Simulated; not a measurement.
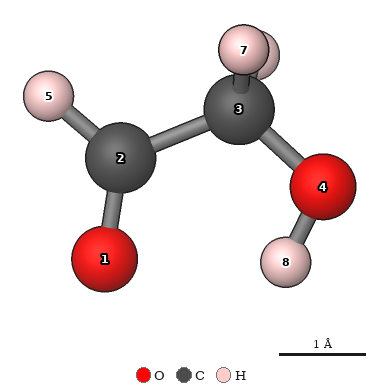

C2H4O2 (coarse preliminary run), before the relaxation. A ball-and-stick model, seen face on.

The start comes from a force field.

Computed with RKS PBE-D4/def2-SVP.

Input file:
```yaml
crystal:
  periodic: [false, false, false]
  atoms:
    - {symbol: O, position_ang: [-0.646200, -0.209300, -1.610700]}
    - {symbol: C, position_ang: [0.169700, 0.319000, -0.901900]}
    - {symbol: C, position_ang: [0.209400, 0.058600, 0.574800]}
    - {symbol: O, position_ang: [-0.773800, -0.714100, 1.042300]}
    - {symbol: H, position_ang: [0.967100, 0.965000, -1.326300]}
    - {symbol: H, position_ang: [1.174000, -0.454600, 0.805800]}
    - {symbol: H, position_ang: [0.260700, 1.016300, 1.120400]}
    - {symbol: H, position_ang: [-1.268700, -1.038000, 0.239800]}
basis:
  gaussian: {orbitals: def2-SVP}
hamiltonian: {xc: pbe, dispersion: d4}
relax: {f_tol: 0.03, max_steps: 200}
```

Command:
```bash
dft run in.yaml --threads 2 --pin off --events-out ev --progress --plain --max-ram 4352MiB
```

Predict the outcome.

The energy falls by 0.155 eV in 5 accepted moves (6 points after the start). The largest force component goes from 2.6 to 0.014 eV/Å. The line search rejected the trial step at point 3 of the run, counted from 0. The largest move after the best rigid fit is that of H6, 0.099 Å. Largest moves by element: H 0.099 Å, O 0.079 Å, C 0.044 Å. Near-neighbour distances that change, for instance: C3–O4 1.335 → 1.389 Å, C3–H7 1.103 → 1.123 Å, C2–H5 1.111 → 1.128 Å, O1–C2 1.203 → 1.219 Å. Bond angles that change, for instance: O4–C3–H6 107.3° → 113.0°, C2–C3–O4 115.2° → 111.8°, C2–C3–H7 109.7° → 107.1°.

Final geometry:

```xyz
8

O    -0.6991   -0.2026   -1.5739
C     0.1818    0.2893   -0.8891
C     0.2377    0.0344    0.5982
O    -0.8012   -0.7854    1.0206
H     0.9850    0.9475   -1.3298
H     1.2515   -0.3942    0.8197
H     0.2379    1.0362    1.1047
H    -1.3014   -0.9822    0.1938
```

After the run, drawn alike:

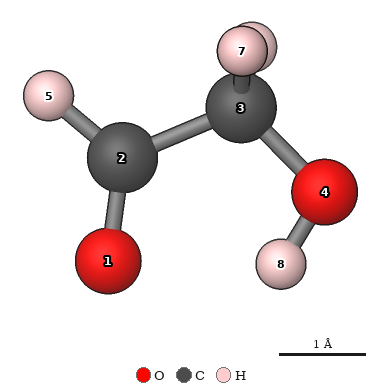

Cost: a run of the calculation behind this (8 atoms in its input) took 7.5 s of wall time on 2 threads of Arm Neoverse V2. The host was shared, and the program was a development build.
